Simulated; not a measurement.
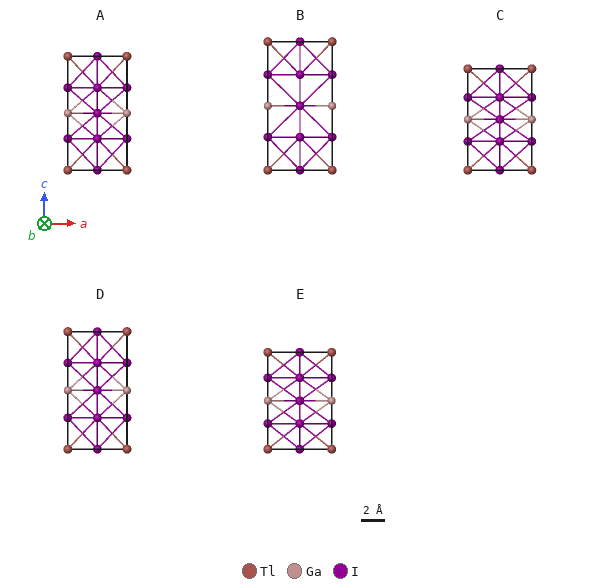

5 geometries from one relaxation of solid TlGaI$_{6}$ (built on the AlSiNi6-123 type type), in shuffled order. Style: ball-and-stick. Shown: the cell of the calculation, along the b axis.

Computed with an electronic-structure code, DFT, PBEsol, plane waves, PAW. Settings: plane-wave cutoff 420 eV; k-point mesh 4 × 4 × 2; occupations fermi dirac; smearing width 0.03 eV; no spin polarisation; cell and atoms relaxed; force threshold 0.01 eV/Å; at most 120 steps.

Put them in the order of the run, from the start to the converged end.

Answer. B, D, A, C, E. They are steps 0, 2, 4, 6, 10, at +226 meV per atom, +60.9 meV per atom, +52.4 meV per atom, +13.1 meV per atom relative to the last. The largest moves relative to the cell, 0.057 Å, are those of I atoms. Ga and Tl stay in place. Cell: a = b 5.631 → 5.583 Å (−0.8 %), c 11.241 → 8.472 Å (−24.6 %). Volume −25.9 %. Near-neighbour distances that change, for instance: I–I 5.463 → 4.002 Å, I–I 3.923 → 3.435 Å, Ga–I 3.923 → 3.435 Å, I–I 4.034 → 3.576 Å. The space group stays P4/mmm (No. 123). The energy falls by 226 meV per atom in 9 accepted moves (10 points after the start). The largest force component goes from 0.1 to 0.0018 eV/Å. The pressure goes from −3.33 to 0.00 GPa. The SCF was repeated once at an unchanged geometry on a basis and grid sized afresh for the cell, which shifted the energy by 0.8 meV per atom at most. Cost: 2.7 min on 4 threads of Intel(R) Xeon(R) Processor @ 2.50GHz (Skylake/Cascade Lake), with other jobs on the host, peak memory 1.1 GiB.

Limits of the set-up: without a dispersion correction the spacing of layers or molecules that only dispersion holds together is unreliable.
